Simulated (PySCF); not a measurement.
```yaml
atoms:
  - { symbol: C, position_ang: [-1.8197, 0.0163, -2.1978] }
  - { symbol: C, position_ang: [-0.9844, 0.1564, -0.9964] }
  - { symbol: C, position_ang: [-0.2319, -0.3227, -0.0365] }
  - { symbol: O, position_ang: [0.3970, -1.2925, 0.5769] }
  - { symbol: Si, position_ang: [1.5650, -1.1401, 1.7505] }
  - { symbol: O, position_ang: [2.1769, 0.3527, 1.7919] }
  - { symbol: C, position_ang: [-0.3939, 1.1446, -0.0529] }
  - { symbol: F, position_ang: [0.7132, 1.9089, -0.4792] }
  - { symbol: H, position_ang: [-1.3696, 0.5615, -3.0273] }
  - { symbol: H, position_ang: [-2.8110, 0.4326, -2.0178] }
  - { symbol: H, position_ang: [-1.9141, -1.0327, -2.4680] }
  - { symbol: H, position_ang: [2.5126, -2.1489, 1.3062] }
  - { symbol: H, position_ang: [0.9357, -1.3266, 3.0472] }
  - { symbol: H, position_ang: [2.1513, 0.9551, 1.0487] }
  - { symbol: H, position_ang: [-0.9315, 1.7435, 0.6729] }
```

Geometry: GFN2-xTB.

All numbers below come from PBE0/pcSseg-1, SCF density, gas phase, non-relativistic (PySCF).

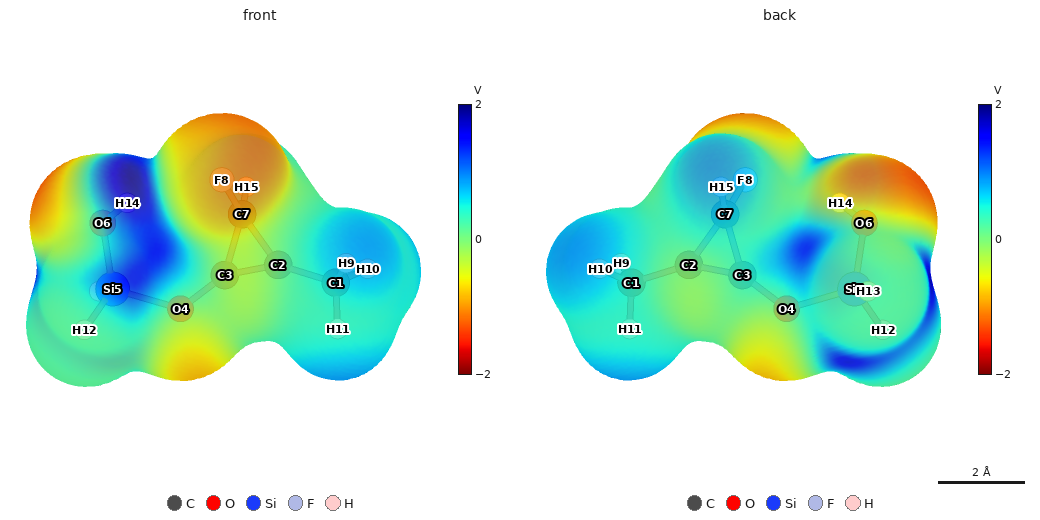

C₄H₇FO₂Si (SMILES CC1=C(O[SiH2]O)[C@H]1F). The electrostatic potential painted on the density surface at 0.002 e/bohr³, seen from the front and from behind; red is negative and blue positive.

> Which sites attract a positive test charge, and which a negative one?

A positive charge is drawn to the negative regions and a negative charge to the positive ones. The most negative region (about −1.3 V) lies over O6, the most positive (about +1.7 V) over Si5 and H14. O6 is a likely acceptor of a hydrogen bond.

> How polar is the molecule by this calculation?

Its dipole moment is 1.75 D.

The PBE0/pcSseg-1 NMR shielding run behind this (15 atoms in its input) took 40 s (wall time) on one thread of Arm Neoverse V1, with a peak memory of 0.81 GiB. The host was shared, so the time is rough.
